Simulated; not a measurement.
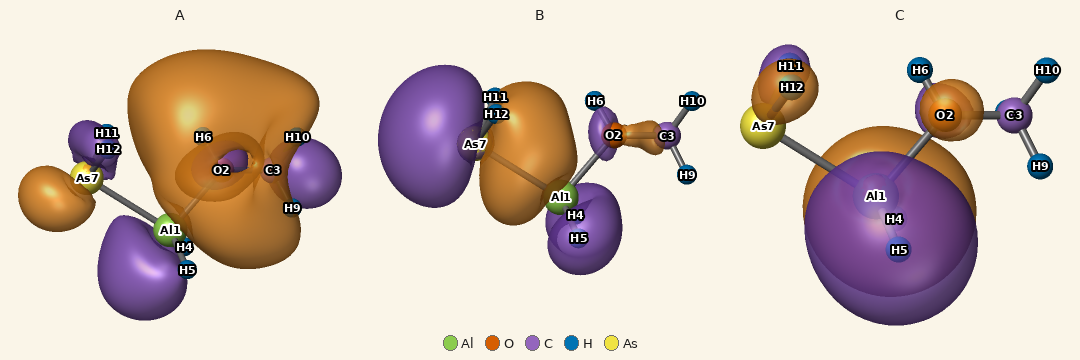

The picture shows: CH$_{8}$AlAsO. Three frontier orbitals at ±0.06 Å⁻³ᐟ² (orange and purple are the two phases), in no order.

The product side of a reaction path; geometry: PBE0-D4/def2-TZVP.

Computed with an electronic-structure code, RKS PBE0-D4/def2-TZVPP.

```yaml
atoms:
  - { symbol: Al, position_ang: [-0.7435, 0.9526, 0.6759] }
  - { symbol: O, position_ang: [0.5075, -0.4788, 0.1135] }
  - { symbol: C, position_ang: [0.1513, -1.8651, 0.2153] }
  - { symbol: H, position_ang: [-2.1332, 0.2600, 0.2921] }
  - { symbol: H, position_ang: [-0.3804, 1.1321, 2.2154] }
  - { symbol: H, position_ang: [0.8525, -0.2635, -0.7620] }
  - { symbol: As, position_ang: [0.0219, 2.7019, -0.8914] }
  - { symbol: H, position_ang: [-0.6732, -2.1003, -0.4587] }
  - { symbol: H, position_ang: [-0.1622, -2.0272, 1.2443] }
  - { symbol: H, position_ang: [1.0239, -2.4807, -0.0028] }
  - { symbol: H, position_ang: [0.0429, 1.7246, -2.0688] }
  - { symbol: H, position_ang: [1.4925, 2.4442, -0.5727] }
```

### Which picture is the HOMO−1, the HOMO and the LUMO?

C is the HOMO−1 (−7.71 eV). Its weight (Hirshfeld) is mainly on Al1 (about 35 %), H4 (about 30 %) and H5 (about 30 %). B is the HOMO (−6.47 eV). Its weight (Hirshfeld) is mainly on As7 (about 65 %) and Al1 (about 20 %). A is the LUMO (−0.25 eV). Its weight (Hirshfeld) is mainly on H6 (about 25 %), Al1 (about 20 %), C3 (about 15 %), O2 (about 10 %) and As7 (about 10 %).

### What is the HOMO–LUMO gap?

6.22 eV between the orbital energies.

Run time: the PBE0-D4/def2-TZVPP run behind this (12 atoms in its input) needed 2 s of wall time on 8 threads of Arm Neoverse V2. Command: `dft run in.yaml --threads 8 --pin off --events-out ev --progress --plain --max-ram 19148MiB`. The host was shared, so the time is rough. The program was a development build.
